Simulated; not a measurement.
**Run report: AlHClF, molecular dynamics (part 1 of 6)**

- system: AlHClF
- method: RKS B3LYP-D4/def2-SVP

It belongs to a series of runs on one base structure; here: dynamics from the start. Figures and captions count atoms from 1; the log counts them from 0 in places.

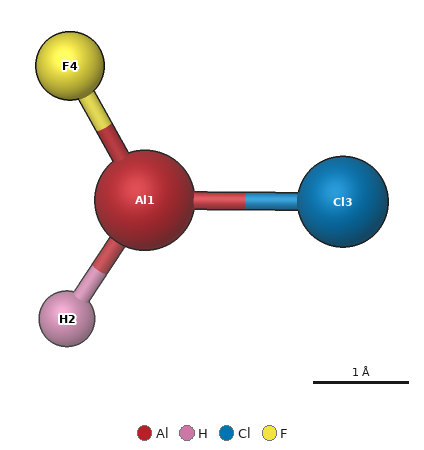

*The starting structure (ball-and-stick view, seen at a tilt; atoms are numbered from 1 in the order of the input). Sticks mark near contacts.*

Bond lengths as drawn: Al–Cl 2.09 Å, Al–F 1.66 Å and Al–H 1.56 Å.

### The input
```yaml
crystal:
  periodic: [false, false, false]
  atoms:
    - { symbol: Al, position_ang: [0.035736, 0.0, -0.002275] }
    - { symbol: H, position_ang: [-0.001692, 0.0, 1.55882] }
    - { symbol: Cl, position_ang: [1.81936, 0.0, -1.096457] }
    - { symbol: F, position_ang: [-1.385703, 0.0, -0.860088] }
basis:
  gaussian: { orbitals: def2-SVP }
hamiltonian:
  xc: b3lyp
  dispersion: d4
md:
  timestep: 0.5
  n_steps: 300
  ensemble: nvt_langevin
  temperature: 1000.0
  initial_velocities: maxwell_boltzmann
  seed: 848440
  friction: 0.02
  temperature_schedule:
    - { n_steps: 75, end_temperature: 1000.0 }
    - { n_steps: 225, end_temperature: 3000.0 }
```

Machine: 1 thread of Arm Neoverse V1, 24 GiB of memory available, shared host.

Launch command:
```bash
dft run input.yaml --threads 1 --pin off --max-ram 2048MiB --backend cpu --events-out ev --progress --plain --runs-dir out
```

### Log
```
Engine: dft, aarch64-unknown-linux-gnu
Functional definition: B3LYP
  parameter a0 = 0.2
  parameter ax = 0.72
  parameter ac = 0.81
  exchange = (1 - a0 - ax)*slater_x + ax*b88_x + a0*exact_x
  correlation = (1 - ac)*vwn_rpa_c + ac*lyp_c
529 factors; integrals over basis functions are off by at most 6.1e-4 eV
mean field evaluation 1: about -21846.8198 eV, gradient 3.7e1 eV
mean field evaluation 2: about -21841.3670 eV, gradient 7.1e1 eV
mean field evaluation 4: about -21849.1682 eV, gradient 1.8e0 eV
mean field evaluation 8: about -21849.1843 eV, gradient 4.7e-2 eV
mean field evaluation 16: about -21849.1843 eV, gradient 1.0e-5 eV
mean field -21849.18433515 eV, -802.9427144079 hartree, gradient 1.0e-5 eV, S^2 0.000000; 0 other end points of the search recorded, 0 dependent functions left out
the calculation of the forces begins
reference -21849.18454597 eV, -802.9427221554 hartree; 20, 20 occupied and 35, 35 virtual orbitals, 529 factors
md step     0: t =     0.00 fs  T =   750.0 K (target 1000.0 K)  F+E_penalty+E_count = -21849.28688759 eV  E_kin = 0.387780 eV  (26 SCF iters)
these checks for a lower state are left out or cut short: starts, cluster_reference, orbital_swaps, neighbouring_geometries, increment
529 factors; integrals over basis functions are off by at most 6.1e-4 eV
mean field -21849.18380342 eV, -802.9426948671 hartree, gradient 1.3e-5 eV, S^2 0.000000; 0 other end points of the search recorded, 0 dependent functions left out
the calculation of the forces begins
reference -21849.18401430 eV, -802.9427026168 hartree; 20, 20 occupied and 35, 35 virtual orbitals, 529 factors
md step     1: t =     0.50 fs  T =   875.1 K (target 1000.0 K)  F+E_penalty+E_count = -21849.28617558 eV  E_kin = 0.452459 eV  (21 SCF iters, 3 dispersion substeps)
[... from here on the SCF iterations and repeated set-up lines of each step are left out, up to the last step ...]
md step     2: t =     1.00 fs  T =   805.3 K (target 1000.0 K)  F+E_penalty+E_count = -21849.28400666 eV  E_kin = 0.416368 eV  (21 SCF iters, 3 dispersion substeps)
md step     3: t =     1.50 fs  T =   849.7 K (target 1000.0 K)  F+E_penalty+E_count = -21849.28080138 eV  E_kin = 0.439353 eV  (21 SCF iters, 3 dispersion substeps)
md step     4: t =     2.00 fs  T =   789.0 K (target 1000.0 K)  F+E_penalty+E_count = -21849.27700731 eV  E_kin = 0.407932 eV  (23 SCF iters, 3 dispersion substeps)
md step     5: t =     2.50 fs  T =   788.7 K (target 1000.0 K)  F+E_penalty+E_count = -21849.27285482 eV  E_kin = 0.407783 eV  (23 SCF iters, 3 dispersion substeps)
md step     6: t =     3.00 fs  T =   847.8 K (target 1000.0 K)  F+E_penalty+E_count = -21849.26813957 eV  E_kin = 0.438369 eV  (23 SCF iters, 3 dispersion substeps)
md step     7: t =     3.50 fs  T =   862.9 K (target 1000.0 K)  F+E_penalty+E_count = -21849.26273126 eV  E_kin = 0.446170 eV  (23 SCF iters, 3 dispersion substeps)
md step     8: t =     4.00 fs  T =   730.1 K (target 1000.0 K)  F+E_penalty+E_count = -21849.25658523 eV  E_kin = 0.377503 eV  (21 SCF iters, 3 dispersion substeps)
md step     9: t =     4.50 fs  T =   727.5 K (target 1000.0 K)  F+E_penalty+E_count = -21849.24941279 eV  E_kin = 0.376132 eV  (22 SCF iters, 3 dispersion substeps)
md step    10: t =     5.00 fs  T =   690.8 K (target 1000.0 K)  F+E_penalty+E_count = -21849.24140447 eV  E_kin = 0.357172 eV  (22 SCF iters, 3 dispersion substeps)
md step    11: t =     5.50 fs  T =   610.6 K (target 1000.0 K)  F+E_penalty+E_count = -21849.23320995 eV  E_kin = 0.315693 eV  (21 SCF iters, 3 dispersion substeps)
md step    12: t =     6.00 fs  T =   647.0 K (target 1000.0 K)  F+E_penalty+E_count = -21849.22421440 eV  E_kin = 0.334535 eV  (21 SCF iters, 3 dispersion substeps)
md step    13: t =     6.50 fs  T =   589.7 K (target 1000.0 K)  F+E_penalty+E_count = -21849.21447521 eV  E_kin = 0.304922 eV  (23 SCF iters, 3 dispersion substeps)
md step    14: t =     7.00 fs  T =   598.7 K (target 1000.0 K)  F+E_penalty+E_count = -21849.20462350 eV  E_kin = 0.309539 eV  (23 SCF iters, 3 dispersion substeps)
md step    15: t =     7.50 fs  T =   628.5 K (target 1000.0 K)  F+E_penalty+E_count = -21849.19451718 eV  E_kin = 0.324972 eV  (23 SCF iters, 3 dispersion substeps)
md step    16: t =     8.00 fs  T =   727.7 K (target 1000.0 K)  F+E_penalty+E_count = -21849.18398307 eV  E_kin = 0.376233 eV  (23 SCF iters, 3 dispersion substeps)
md step    17: t =     8.50 fs  T =   672.2 K (target 1000.0 K)  F+E_penalty+E_count = -21849.17375871 eV  E_kin = 0.347558 eV  (23 SCF iters, 3 dispersion substeps)
md step    18: t =     9.00 fs  T =   647.1 K (target 1000.0 K)  F+E_penalty+E_count = -21849.16354756 eV  E_kin = 0.334592 eV  (23 SCF iters, 3 dispersion substeps)
md step    19: t =     9.50 fs  T =   634.8 K (target 1000.0 K)  F+E_penalty+E_count = -21849.15260102 eV  E_kin = 0.328214 eV  (23 SCF iters, 3 dispersion substeps)
md step    20: t =    10.00 fs  T =   613.0 K (target 1000.0 K)  F+E_penalty+E_count = -21849.14191950 eV  E_kin = 0.316940 eV  (23 SCF iters, 3 dispersion substeps)
md step    21: t =    10.50 fs  T =   593.7 K (target 1000.0 K)  F+E_penalty+E_count = -21849.13175617 eV  E_kin = 0.306949 eV  (21 SCF iters, 3 dispersion substeps)
md step    22: t =    11.00 fs  T =   574.4 K (target 1000.0 K)  F+E_penalty+E_count = -21849.12245136 eV  E_kin = 0.296965 eV  (22 SCF iters, 3 dispersion substeps)
md step    23: t =    11.50 fs  T =   528.0 K (target 1000.0 K)  F+E_penalty+E_count = -21849.11331460 eV  E_kin = 0.273005 eV  (26 SCF iters, 3 dispersion substeps)
md step    24: t =    12.00 fs  T =   513.3 K (target 1000.0 K)  F+E_penalty+E_count = -21849.10354443 eV  E_kin = 0.265389 eV  (23 SCF iters, 3 dispersion substeps)
md step    25: t =    12.50 fs  T =   582.9 K (target 1000.0 K)  F+E_penalty+E_count = -21849.09291179 eV  E_kin = 0.301389 eV  (23 SCF iters, 3 dispersion substeps)
md step    26: t =    13.00 fs  T =   597.1 K (target 1000.0 K)  F+E_penalty+E_count = -21849.08159447 eV  E_kin = 0.308718 eV  (22 SCF iters, 3 dispersion substeps)
md step    27: t =    13.50 fs  T =   539.7 K (target 1000.0 K)  F+E_penalty+E_count = -21849.07103614 eV  E_kin = 0.279041 eV  (21 SCF iters, 3 dispersion substeps)
md step    28: t =    14.00 fs  T =   483.2 K (target 1000.0 K)  F+E_penalty+E_count = -21849.06333680 eV  E_kin = 0.249842 eV  (22 SCF iters, 3 dispersion substeps)
md step    29: t =    14.50 fs  T =   364.0 K (target 1000.0 K)  F+E_penalty+E_count = -21849.05757832 eV  E_kin = 0.188217 eV  (22 SCF iters, 3 dispersion substeps)
md step    30: t =    15.00 fs  T =   427.8 K (target 1000.0 K)  F+E_penalty+E_count = -21849.05165498 eV  E_kin = 0.221167 eV  (23 SCF iters, 3 dispersion substeps)
md step    31: t =    15.50 fs  T =   365.5 K (target 1000.0 K)  F+E_penalty+E_count = -21849.04567382 eV  E_kin = 0.188953 eV  (21 SCF iters, 3 dispersion substeps)
md step    32: t =    16.00 fs  T =   464.9 K (target 1000.0 K)  F+E_penalty+E_count = -21849.04025757 eV  E_kin = 0.240385 eV  (22 SCF iters, 3 dispersion substeps)
md step    33: t =    16.50 fs  T =   527.6 K (target 1000.0 K)  F+E_penalty+E_count = -21849.03584394 eV  E_kin = 0.272792 eV  (21 SCF iters, 3 dispersion substeps)
md step    34: t =    17.00 fs  T =   609.5 K (target 1000.0 K)  F+E_penalty+E_count = -21849.03248490 eV  E_kin = 0.315154 eV  (22 SCF iters, 3 dispersion substeps)
md step    35: t =    17.50 fs  T =   649.8 K (target 1000.0 K)  F+E_penalty+E_count = -21849.02986189 eV  E_kin = 0.335957 eV  (22 SCF iters, 3 dispersion substeps)
md step    36: t =    18.00 fs  T =   620.0 K (target 1000.0 K)  F+E_penalty+E_count = -21849.02842891 eV  E_kin = 0.320568 eV  (21 SCF iters, 3 dispersion substeps)
md step    37: t =    18.50 fs  T =   638.9 K (target 1000.0 K)  F+E_penalty+E_count = -21849.02805804 eV  E_kin = 0.330332 eV  (22 SCF iters, 3 dispersion substeps)
md step    38: t =    19.00 fs  T =   674.3 K (target 1000.0 K)  F+E_penalty+E_count = -21849.02849412 eV  E_kin = 0.348615 eV  (22 SCF iters, 3 dispersion substeps)
md step    39: t =    19.50 fs  T =   691.3 K (target 1000.0 K)  F+E_penalty+E_count = -21849.03001662 eV  E_kin = 0.357427 eV  (22 SCF iters, 3 dispersion substeps)
md step    40: t =    20.00 fs  T =   638.6 K (target 1000.0 K)  F+E_penalty+E_count = -21849.03316100 eV  E_kin = 0.330186 eV  (23 SCF iters, 3 dispersion substeps)
md step    41: t =    20.50 fs  T =   653.4 K (target 1000.0 K)  F+E_penalty+E_count = -21849.03662315 eV  E_kin = 0.337857 eV  (23 SCF iters, 3 dispersion substeps)
md step    42: t =    21.00 fs  T =   641.3 K (target 1000.0 K)  F+E_penalty+E_count = -21849.03963271 eV  E_kin = 0.331595 eV  (23 SCF iters, 3 dispersion substeps)
md step    43: t =    21.50 fs  T =   733.6 K (target 1000.0 K)  F+E_penalty+E_count = -21849.04094616 eV  E_kin = 0.379307 eV  (23 SCF iters, 3 dispersion substeps)
md step    44: t =    22.00 fs  T =   714.0 K (target 1000.0 K)  F+E_penalty+E_count = -21849.04089722 eV  E_kin = 0.369183 eV  (23 SCF iters, 3 dispersion substeps)
md step    45: t =    22.50 fs  T =   766.9 K (target 1000.0 K)  F+E_penalty+E_count = -21849.03965615 eV  E_kin = 0.396537 eV  (23 SCF iters, 3 dispersion substeps)
md step    46: t =    23.00 fs  T =   779.1 K (target 1000.0 K)  F+E_penalty+E_count = -21849.03448324 eV  E_kin = 0.402818 eV  (23 SCF iters, 3 dispersion substeps)
md step    47: t =    23.50 fs  T =   898.9 K (target 1000.0 K)  F+E_penalty+E_count = -21849.02998232 eV  E_kin = 0.464787 eV  (26 SCF iters, 3 dispersion substeps)
md step    48: t =    24.00 fs  T =   865.0 K (target 1000.0 K)  F+E_penalty+E_count = -21849.02976594 eV  E_kin = 0.447231 eV  (23 SCF iters, 3 dispersion substeps)
md step    49: t =    24.50 fs  T =   798.4 K (target 1000.0 K)  F+E_penalty+E_count = -21849.03058751 eV  E_kin = 0.412827 eV  (23 SCF iters, 3 dispersion substeps)
md step    50: t =    25.00 fs  T =   795.9 K (target 1000.0 K)  F+E_penalty+E_count = -21849.03448855 eV  E_kin = 0.411489 eV  (23 SCF iters, 3 dispersion substeps)
md step    51: t =    25.50 fs  T =   849.5 K (target 1000.0 K)  F+E_penalty+E_count = -21849.04194747 eV  E_kin = 0.439209 eV  (23 SCF iters, 3 dispersion substeps)
md step    52: t =    26.00 fs  T =   849.1 K (target 1000.0 K)  F+E_penalty+E_count = -21849.05032451 eV  E_kin = 0.439039 eV  (23 SCF iters, 3 dispersion substeps)
md step    53: t =    26.50 fs  T =   881.8 K (target 1000.0 K)  F+E_penalty+E_count = -21849.06056418 eV  E_kin = 0.455927 eV  (23 SCF iters, 3 dispersion substeps)
md step    54: t =    27.00 fs  T =   873.7 K (target 1000.0 K)  F+E_penalty+E_count = -21849.07250537 eV  E_kin = 0.451756 eV  (23 SCF iters, 3 dispersion substeps)
md step    55: t =    27.50 fs  T =   865.9 K (target 1000.0 K)  F+E_penalty+E_count = -21849.08446063 eV  E_kin = 0.447711 eV  (23 SCF iters, 3 dispersion substeps)
md step    56: t =    28.00 fs  T =   877.3 K (target 1000.0 K)  F+E_penalty+E_count = -21849.09702313 eV  E_kin = 0.453592 eV  (23 SCF iters, 3 dispersion substeps)
md step    57: t =    28.50 fs  T =   994.9 K (target 1000.0 K)  F+E_penalty+E_count = -21849.10910883 eV  E_kin = 0.514401 eV  (23 SCF iters, 3 dispersion substeps)
md step    58: t =    29.00 fs  T =   977.5 K (target 1000.0 K)  F+E_penalty+E_count = -21849.11791194 eV  E_kin = 0.505420 eV  (28 SCF iters, 3 dispersion substeps)
md step    59: t =    29.50 fs  T =   855.4 K (target 1000.0 K)  F+E_penalty+E_count = -21849.12126441 eV  E_kin = 0.442267 eV  (28 SCF iters, 3 dispersion substeps)
md step    60: t =    30.00 fs  T =   829.3 K (target 1000.0 K)  F+E_penalty+E_count = -21849.12032255 eV  E_kin = 0.428774 eV  (23 SCF iters, 3 dispersion substeps)
md step    61: t =    30.50 fs  T =   976.2 K (target 1000.0 K)  F+E_penalty+E_count = -21849.11635937 eV  E_kin = 0.504732 eV  (23 SCF iters, 3 dispersion substeps)
md step    62: t =    31.00 fs  T =   878.2 K (target 1000.0 K)  F+E_penalty+E_count = -21849.10826404 eV  E_kin = 0.454066 eV  (28 SCF iters, 3 dispersion substeps)
md step    63: t =    31.50 fs  T =   737.0 K (target 1000.0 K)  F+E_penalty+E_count = -21849.09766667 eV  E_kin = 0.381060 eV  (22 SCF iters, 3 dispersion substeps)
md step    64: t =    32.00 fs  T =   704.8 K (target 1000.0 K)  F+E_penalty+E_count = -21849.08629917 eV  E_kin = 0.364409 eV  (23 SCF iters, 3 dispersion substeps)
md step    65: t =    32.50 fs  T =   703.2 K (target 1000.0 K)  F+E_penalty+E_count = -21849.07684757 eV  E_kin = 0.363561 eV  (22 SCF iters, 3 dispersion substeps)
md step    66: t =    33.00 fs  T =   655.7 K (target 1000.0 K)  F+E_penalty+E_count = -21849.07140475 eV  E_kin = 0.339032 eV  (23 SCF iters, 3 dispersion substeps)
md step    67: t =    33.50 fs  T =   609.7 K (target 1000.0 K)  F+E_penalty+E_count = -21849.06941006 eV  E_kin = 0.315227 eV  (23 SCF iters, 3 dispersion substeps)
md step    68: t =    34.00 fs  T =   633.4 K (target 1000.0 K)  F+E_penalty+E_count = -21849.07328718 eV  E_kin = 0.327488 eV  (23 SCF iters, 3 dispersion substeps)
md step    69: t =    34.50 fs  T =   587.3 K (target 1000.0 K)  F+E_penalty+E_count = -21849.08013824 eV  E_kin = 0.303667 eV  (22 SCF iters, 3 dispersion substeps)
md step    70: t =    35.00 fs  T =   536.4 K (target 1000.0 K)  F+E_penalty+E_count = -21849.08833695 eV  E_kin = 0.277330 eV  (25 SCF iters, 3 dispersion substeps)
md step    71: t =    35.50 fs  T =   534.2 K (target 1000.0 K)  F+E_penalty+E_count = -21849.09800076 eV  E_kin = 0.276224 eV  (23 SCF iters, 3 dispersion substeps)
md step    72: t =    36.00 fs  T =   599.7 K (target 1000.0 K)  F+E_penalty+E_count = -21849.10663932 eV  E_kin = 0.310092 eV  (29 SCF iters, 3 dispersion substeps)
md step    73: t =    36.50 fs  T =   786.3 K (target 1000.0 K)  F+E_penalty+E_count = -21849.11051747 eV  E_kin = 0.406561 eV  (28 SCF iters, 3 dispersion substeps)
md step    74: t =    37.00 fs  T =   785.5 K (target 1000.0 K)  F+E_penalty+E_count = -21849.10644631 eV  E_kin = 0.406130 eV  (29 SCF iters, 3 dispersion substeps)
md step    75: t =    37.50 fs  T =   671.7 K (target 1000.0 K)  F+E_penalty+E_count = -21849.09581948 eV  E_kin = 0.347283 eV  (29 SCF iters, 3 dispersion substeps)
md step    76: t =    38.00 fs  T =   615.9 K (target 1004.4 K)  F+E_penalty+E_count = -21849.07952403 eV  E_kin = 0.318440 eV  (29 SCF iters, 3 dispersion substeps)
md step    77: t =    38.50 fs  T =   699.0 K (target 1013.3 K)  F+E_penalty+E_count = -21849.06026279 eV  E_kin = 0.361385 eV  (23 SCF iters, 3 dispersion substeps)
md step    78: t =    39.00 fs  T =   763.2 K (target 1022.2 K)  F+E_penalty+E_count = -21849.04297002 eV  E_kin = 0.394611 eV  (23 SCF iters, 3 dispersion substeps)
md step    79: t =    39.50 fs  T =   771.8 K (target 1031.1 K)  F+E_penalty+E_count = -21849.02892689 eV  E_kin = 0.399052 eV  (22 SCF iters, 3 dispersion substeps)
md step    80: t =    40.00 fs  T =   800.1 K (target 1040.0 K)  F+E_penalty+E_count = -21849.02025218 eV  E_kin = 0.413664 eV  (23 SCF iters, 3 dispersion substeps)
md step    81: t =    40.50 fs  T =   844.8 K (target 1048.9 K)  F+E_penalty+E_count = -21849.01761559 eV  E_kin = 0.436809 eV  (23 SCF iters, 3 dispersion substeps)
md step    82: t =    41.00 fs  T =   813.3 K (target 1057.8 K)  F+E_penalty+E_count = -21849.02157803 eV  E_kin = 0.420531 eV  (23 SCF iters, 3 dispersion substeps)
md step    83: t =    41.50 fs  T =   912.2 K (target 1066.7 K)  F+E_penalty+E_count = -21849.03371209 eV  E_kin = 0.471669 eV  (23 SCF iters, 3 dispersion substeps)
md step    84: t =    42.00 fs  T =   964.2 K (target 1075.6 K)  F+E_penalty+E_count = -21849.05129012 eV  E_kin = 0.498530 eV  (23 SCF iters, 3 dispersion substeps)
md step    85: t =    42.50 fs  T =  1190.6 K (target 1084.4 K)  F+E_penalty+E_count = -21849.07319860 eV  E_kin = 0.615589 eV  (23 SCF iters, 3 dispersion substeps)
md step    86: t =    43.00 fs  T =  1199.9 K (target 1093.3 K)  F+E_penalty+E_count = -21849.09908913 eV  E_kin = 0.620387 eV  (29 SCF iters, 3 dispersion substeps)
md step    87: t =    43.50 fs  T =  1186.5 K (target 1102.2 K)  F+E_penalty+E_count = -21849.12622540 eV  E_kin = 0.613451 eV  (29 SCF iters, 3 dispersion substeps)
md step    88: t =    44.00 fs  T =  1245.2 K (target 1111.1 K)  F+E_penalty+E_count = -21849.15391601 eV  E_kin = 0.643817 eV  (29 SCF iters, 3 dispersion substeps)
md step    89: t =    44.50 fs  T =  1231.0 K (target 1120.0 K)  F+E_penalty+E_count = -21849.17770193 eV  E_kin = 0.636463 eV  (29 SCF iters, 3 dispersion substeps)
md step    90: t =    45.00 fs  T =  1269.1 K (target 1128.9 K)  F+E_penalty+E_count = -21849.19192050 eV  E_kin = 0.656155 eV  (25 SCF iters, 3 dispersion substeps)
md step    91: t =    45.50 fs  T =  1365.9 K (target 1137.8 K)  F+E_penalty+E_count = -21849.19177624 eV  E_kin = 0.706244 eV  (28 SCF iters, 3 dispersion substeps)
md step    92: t =    46.00 fs  T =  1459.0 K (target 1146.7 K)  F+E_penalty+E_count = -21849.17097754 eV  E_kin = 0.754354 eV  (27 SCF iters, 3 dispersion substeps)
md step    93: t =    46.50 fs  T =  1315.4 K (target 1155.6 K)  F+E_penalty+E_count = -21849.12905801 eV  E_kin = 0.680136 eV  (27 SCF iters, 3 dispersion substeps)
md step    94: t =    47.00 fs  T =  1196.6 K (target 1164.4 K)  F+E_penalty+E_count = -21849.07202418 eV  E_kin = 0.618692 eV  (28 SCF iters, 3 dispersion substeps)
md step    95: t =    47.50 fs  T =   976.7 K (target 1173.3 K)  F+E_penalty+E_count = -21849.00778755 eV  E_kin = 0.505013 eV  (27 SCF iters, 3 dispersion substeps)
md step    96: t =    48.00 fs  T =   970.8 K (target 1182.2 K)  F+E_penalty+E_count = -21848.95196428 eV  E_kin = 0.501955 eV  (28 SCF iters, 3 dispersion substeps)
md step    97: t =    48.50 fs  T =   889.7 K (target 1191.1 K)  F+E_penalty+E_count = -21848.91370292 eV  E_kin = 0.460023 eV  (22 SCF iters, 3 dispersion substeps)
md step    98: t =    49.00 fs  T =   876.0 K (target 1200.0 K)  F+E_penalty+E_count = -21848.89721750 eV  E_kin = 0.452928 eV  (23 SCF iters, 3 dispersion substeps)
md step    99: t =    49.50 fs  T =   871.3 K (target 1208.9 K)  F+E_penalty+E_count = -21848.91456935 eV  E_kin = 0.450521 eV  (21 SCF iters, 3 dispersion substeps)
md step   100: t =    50.00 fs  T =   851.6 K (target 1217.8 K)  F+E_penalty+E_count = -21848.96218573 eV  E_kin = 0.440308 eV  (28 SCF iters, 3 dispersion substeps)
```

Cost: the B3LYP-D4/def2-SVP dynamics run behind this (4 atoms in its input) took 6.8 min of wall time on one thread of Arm Neoverse V1. The machine was shared, and the program was a development build.
